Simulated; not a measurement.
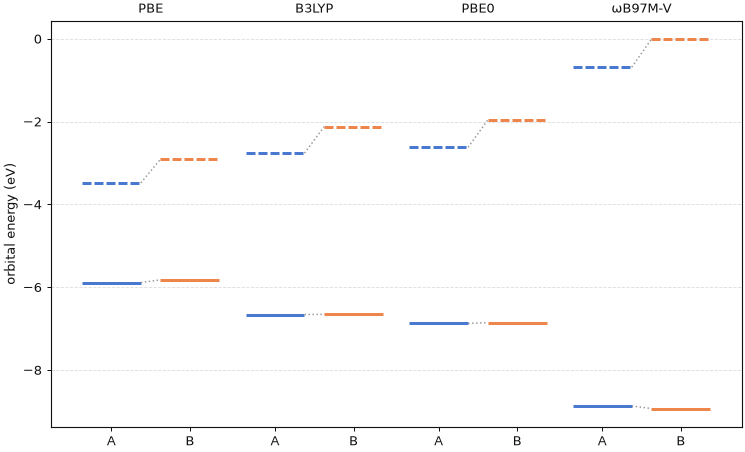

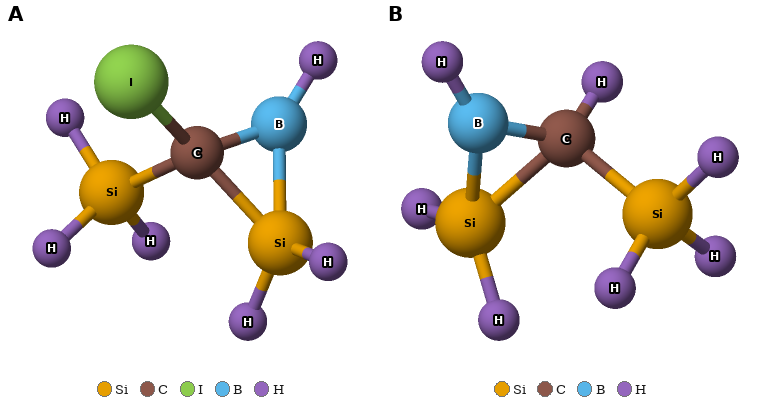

One change: A, CH₆BISi₂ (SMILES [SiH3][C@]1(I)B[SiH2]1), becomes B, CH₇BSi₂ (SMILES [SiH3][C@@H]1B[SiH2]1). I on C is replaced by H. HOMO (solid) and LUMO (dashed) computed in def2-TZVPP at PBE0-D4/def2-TZVP geometries, both minima by their frequencies, gas phase.

What does the change do to HOMO and LUMO?

Answer. PBE: the HOMO rises by 0.06 eV, the LUMO rises by 0.57 eV, and the separation goes from 2.41 to 2.91 eV. B3LYP: the HOMO hardly moves, the LUMO rises by 0.64 eV, and the separation goes from 3.90 to 4.53 eV. PBE0: the HOMO rises by 0.02 eV, the LUMO rises by 0.66 eV, and the separation goes from 4.25 to 4.89 eV. ωB97M-V: the HOMO falls by 0.06 eV, the LUMO rises by 0.68 eV, and the separation goes from 8.18 to 8.92 eV.

Do the functionals agree on the effect?

Answer. They agree on the larger shifts, and differ in sign only where the shift is under 0.1 eV; the HOMO shift lies between −0.06 and 0.06 eV and the LUMO shift between 0.57 and 0.68 eV, while the separations themselves differ by up to 6.0 eV between functionals.

Known limits of this run: core potentials past krypton; spin-orbit coupling is left out, and with I it can shift these values.
